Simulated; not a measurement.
The compound is MnCl2 (1T sheet).

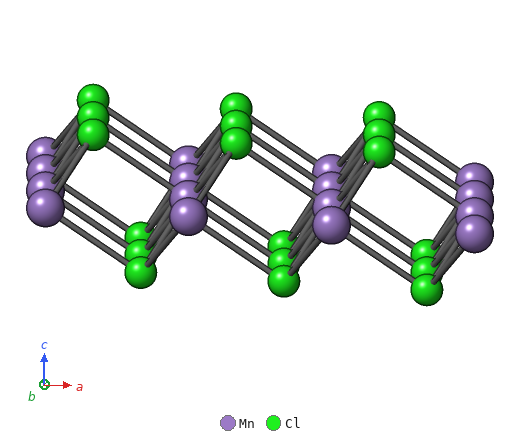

The structure (manganese light purple, chlorine green). 3×3×1 cells are drawn. Some periodic images of atoms are drawn too.

The cell holds 3 atoms: 1 Mn and 2 Cl. Cell: a = 3.245 Å, b = 3.245 Å, c = 29.876 Å, α = 90.0°, β = 90.0°, γ = 120.0°. Vacuum lies along c.

```
Mn Cl
1.0
     0.00000    2.29430    2.29430
     2.29430   -2.29430    0.00000
    17.24906   17.24906  -17.24906
Mn Cl
1 2
Direct
  0.00000 0.00000 0.31862
  0.33333 0.66667 0.36134
  0.66667 0.33333 0.27590
```

The structure was relaxed with LDA. The structure was generated from a model, not taken from a measurement. The runs that relaxed it are not among those shown. The program's search for lower electronic states was switched off, so nothing shows that the state found is the lowest. PAW set soft_2, made with PBE.

A constrained-RPA run (non-magnetic LDA; Mn t2g, bands v3 to v1, 6×6×1 mesh, medium accuracy) builds 3 functions on bands 1.5 eV wide, with 5.0 electrons in the window. The bare on-site interaction is 17.4 eV and the bare J 0.61 eV.

**Question.** Estimate U, U′ and J.

On the Mn t2g shell, U = 2.96 eV (17 % of the bare value), U′ = 2.10 eV, J = 0.41 eV.

The parent state is non-magnetic and the interaction static (zero frequency); U depends on the window and the orbitals, so it belongs to this model alone. A model of the t2g bands alone assumes low spin; where the ion is high-spin, as for many Cr, Mn, Fe and Co compounds, the eg bands are needed too.

Cost of the run (SCF and constrained RPA, LDA, MnCl2, 3 atoms, k-mesh 12×12×1, cutoff 420 eV, screening k-mesh 6×6×1): 1.7 min of wall time on 4 threads of Arm Neoverse V1, shared host.

[Paths, hosts, dates, memory and timing lines, banners, echoed tables and standing remarks are left out of the program output.]

[Logs are printed without paths, hosts, clocks, repeated set-up lines and the standing remarks that a program may print on its own settings, such as how far it seeks lower states.]

[Runs of the session that timed out or met a known fault of the program may be left out.]

[Hosts, paths, dates, database ids (printed as entryN), source tags and the programs' standing remarks are cut or masked in the printed files.]
